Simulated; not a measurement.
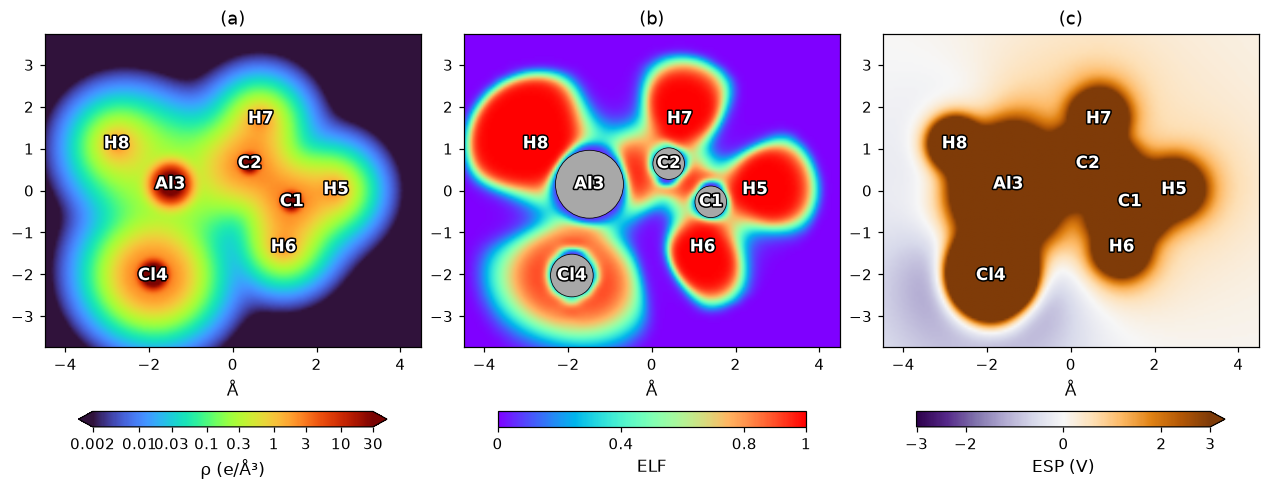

Figure 1: C$_{2}$H$_{4}$AlCl (SMILES C=[CH][AlH][Cl]). (a) total electron density; (b) electron localisation function; (c) electrostatic potential on the molecular plane. Grey discs cover the atomic cores in the ELF map.

Level of theory: RKS PBE/6-31G.

```xyz
8

C    -0.3678    1.3500   -0.3156
C     0.4249    0.4847    0.3653
Al    1.8648    1.0624    1.5541
Cl    2.1341    3.2584    1.7318
H    -1.1745    1.0111   -0.9798
H    -0.2458    2.4377   -0.2380
H     0.2456   -0.5941    0.2404
H     2.8742    0.1585    2.4153
```

Interpret the plot.

Answer. Atoms in the plane: C, Al, Cl and H.
C–C (1.36 Å): ρ at the midpoint is about 2.1 e/Å³; the ELF peaks at about 0.90 between the atoms (localised, covalent bonding).
C–Al (1.95 Å): the density is about 0.64 e/Å³ at the midpoint; the ELF peaks at about 0.95 between the atoms, as expected for a polar covalent bond.
Al–Cl (2.22 Å): ρ at the midpoint is about 0.51 e/Å³; the ELF peaks at about 0.85 in the valence shell of Cl, 0.8 Å from its nucleus, and is about 0.75 at the midpoint.
C–H (1.10 Å): ρ at the midpoint is about 1.9 e/Å³; the ELF climbs to about 1 towards the hydrogen, as it does in any bond to H (an ordinary covalent bond to hydrogen).
Al–H (1.61 Å): ρ at the midpoint is about 0.46 e/Å³; the ELF climbs to about 1 towards the hydrogen.
The ELF also peaks beside Cl4, away from the bonds: lone-pair regions.
Outside the dense part of the molecule the potential is most negative (−1.1 V) near Cl4.

The PBE/6-31G relaxation behind this (8 atoms in its input) needed 17 s on one thread of Arm Neoverse V2. Launch command: `dft run input.yaml --threads 1 --pin off --max-ram 2048MiB --backend cpu --events-out ev --progress --plain --runs-dir out`. The host was shared, so the time is rough. The program was a development build.
